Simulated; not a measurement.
Frequency calculation, with input and output: C3H5NO

The run: frequency calculation of C3H5NO. Method and program: HF/6-31G*, RHF.

The geometry was optimised with HF/6-31G*. Figures and captions count atoms from 1; the log counts them from 0 in places.

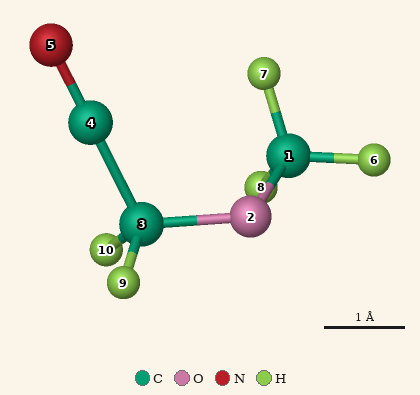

Fig. 1: The structure as given in the input (ball-and-stick view, seen at a tilt; atoms are numbered from 1 in the order of the input). Bond lengths as drawn: C–C 1.49 Å, C–H 1.08 to 1.09 Å, C–N 1.13 Å and C–O 1.38 to 1.40 Å.

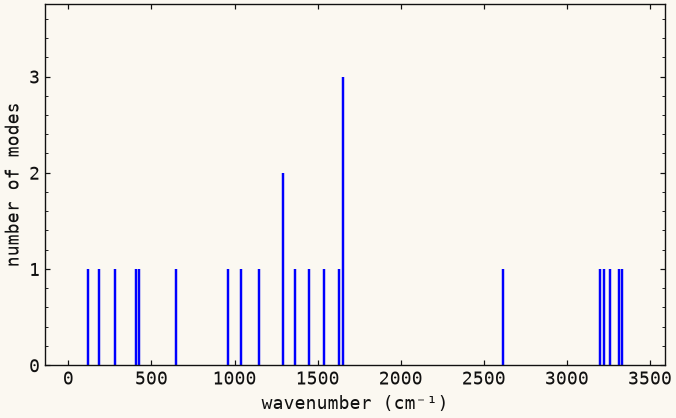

Fig. 2: Harmonic vibrational wavenumbers from the force constants; neighbouring modes closer than 15 cm⁻¹ are counted in one stick. 24 modes from 119 to 3332 cm⁻¹, none imaginary.

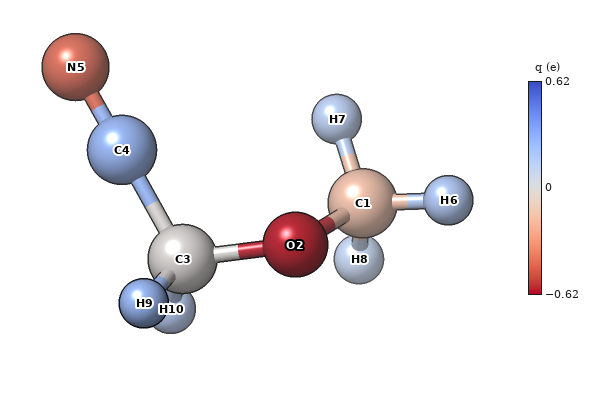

Fig. 3: Mulliken charges, as the colour of each atom (ball-and-stick view, seen at a tilt; atoms are numbered from 1 in the order of the input). By element: C −0.19 to +0.28, O −0.59, N −0.45 and H +0.15 to +0.24 e.

These pictures come from the run below.

Input
```yaml
crystal:
  periodic: [false, false, false]
  atoms:
    - {symbol: C, position_ang: [-1.360586, 0.189330, 0.155299]}
    - {symbol: O, position_ang: [-0.459469, -0.270974, -0.816382]}
    - {symbol: C, position_ang: [0.798341, -0.593990, -0.348306]}
    - {symbol: C, position_ang: [1.579795, 0.600323, 0.071886]}
    - {symbol: N, position_ang: [2.177599, 1.506101, 0.402899]}
    - {symbol: H, position_ang: [-2.301994, 0.355449, -0.346104]}
    - {symbol: H, position_ang: [-1.022854, 1.120204, 0.598934]}
    - {symbol: H, position_ang: [-1.497980, -0.550965, 0.939245]}
    - {symbol: H, position_ang: [1.331841, -1.078562, -1.153064]}
    - {symbol: H, position_ang: [0.755338, -1.276916, 0.495603]}
basis:
  gaussian: {orbitals: "6-31G*"}
hamiltonian: {xc: hf}
phonons: {temperatures: {t_min: 298.15, t_max: 298.15, t_step: 1}}
```

Launch command:
```bash
dft run job.yaml --threads 1 --pin off --max-ram 2610MiB --events-out events.jsonl --progress --plain --runs-dir runs
```

The program's output
```
Functional definition: HF
  name "HF"
  exchange = exact_x
  correlation = 0
959 factors; integrals over basis functions are off by at most 3.5e-4 eV
mean field evaluation 1: about -6684.7320 eV, gradient 3.8e1 eV
mean field evaluation 2: about -6684.8382 eV, gradient 3.8e1 eV
mean field evaluation 4: about -6688.3495 eV, gradient 4.5e0 eV
mean field evaluation 8: about -6688.4221 eV, gradient 1.3e-1 eV
mean field -6688.42212659 eV, -245.7949795768 hartree, gradient 2.8e-5 eV, S^2 0.000000; 0 other end points of the search recorded, 0 dependent functions left out
the calculation of the forces begins
reference -6688.42212659 eV, -245.7949795768 hartree; 19, 19 occupied and 66, 66 virtual orbitals, 959 factors
these checks for a lower state are left out or cut short: stability, starts, cluster_reference, orbital_swaps, neighbouring_geometries, increment
959 factors; integrals over basis functions are off by at most 3.5e-4 eV
mean field evaluation 16: about -6688.4219 eV, gradient 2.8e-4 eV
mean field -6688.42192877 eV, -245.7949723072 hartree, gradient 2.8e-6 eV, S^2 0.000000; 0 other end points of the search recorded, 0 dependent functions left out
[... from here on the field's lines of each further geometry are left out, up to the last ...]
the calculation of the forces begins
reference -6688.42204992 eV, -245.7949767591 hartree; 19, 19 occupied and 66, 66 virtual orbitals, 959 factors
these checks for a lower state are left out or cut short: stability, starts, cluster_reference, orbital_swaps, neighbouring_geometries, increment
959 factors; integrals over basis functions are off by at most 3.5e-4 eV
mean field -6688.42205326 eV, -245.7949768820 hartree, gradient 1.7e-6 eV, S^2 0.000000; 0 other end points of the search recorded, 0 dependent functions left out
the calculation of the forces begins
reference -6688.42205326 eV, -245.7949768820 hartree; 19, 19 occupied and 66, 66 virtual orbitals, 959 factors
Total energy: -6688.42212659 eV, -245.7949795768 hartree
Atom 0 at    -1.360586     0.189330     0.155299 Å, force     0.000933    -0.000300     0.000087 eV/Å
Atom 1 at    -0.459469    -0.270974    -0.816382 Å, force    -0.000508    -0.000010    -0.001157 eV/Å
Atom 2 at     0.798341    -0.593990    -0.348306 Å, force    -0.000825    -0.000082     0.001357 eV/Å
Atom 3 at     1.579795     0.600323     0.071886 Å, force     0.000462     0.001387     0.001841 eV/Å
Atom 4 at     2.177599     1.506101     0.402899 Å, force    -0.000484    -0.001006    -0.000782 eV/Å
Atom 5 at    -2.301994     0.355449    -0.346104 Å, force    -0.000061     0.000038    -0.000069 eV/Å
Atom 6 at    -1.022854     1.120204     0.598934 Å, force     0.000169    -0.000102     0.000074 eV/Å
Atom 7 at    -1.497980    -0.550965     0.939245 Å, force    -0.000168    -0.000101     0.000360 eV/Å
Atom 8 at     1.331841    -1.078562    -1.153064 Å, force     0.000296    -0.001032    -0.000960 eV/Å
Atom 9 at     0.755338    -1.276916     0.495603 Å, force     0.000186     0.001207    -0.000750 eV/Å
Dipole moment:    -0.413714    -0.576109     0.086215 e Å
Vibrations: 118.94 185.31 282.09 408.20 423.41 649.85 959.36 1040.49 1146.10 1286.61 1300.38 1361.33 1445.46 1539.98 1628.22 1644.69 1647.00 1657.92 2615.66 3197.60 3221.19 3262.20 3311.97 3331.72 cm⁻¹, zero-point energy 2.334974 eV
```

Results in brief

- outcome: converged
- total energy: −245.794980 hartree
- basis functions: 85
- largest force: 0.002 eV/Å
- zero-point energy: 0.085809 hartree
- dipole moment: 3.43 D
- wavenumbers, lowest and highest: 119 and 3332 cm⁻¹
- hardware: 1 thread of Intel Xeon (Sapphire Rapids), 32 GiB of memory available, shared host
- wall time: 70 s
- peak memory: 0.17 GiB
